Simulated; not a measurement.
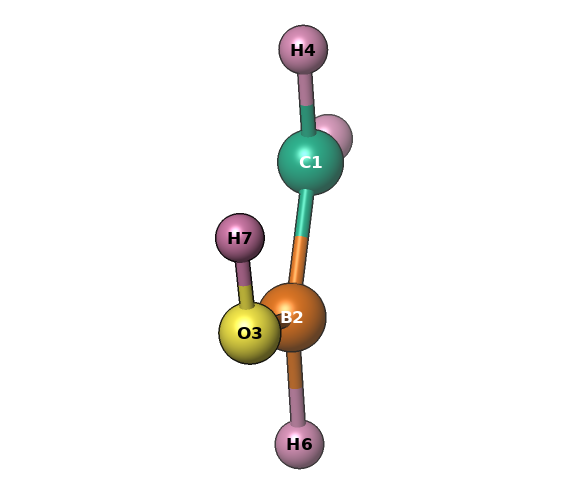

The picture comes from a calculation with the program.

B2 lies behind O3. The molecule seen a little off the O3–B2 bond, O3 in front. Distant atoms are faded towards the background colour. State: charge −1, singlet. Geometry: atoms displaced at random (about 0.05 Å) from a stationary point of GFN2-xTB.

What is the torsion angle H7–O3–B2–C1? The sign is positive where the front bond must turn clockwise to cover the back bond.

0°, synperiplanar (eclipsed).

Time and hardware: the CCSD(T)/def2-TZVPPD run behind this (7 atoms in its input) took 83 s of wall time on 4 threads (processor not recorded). The program was a development build.
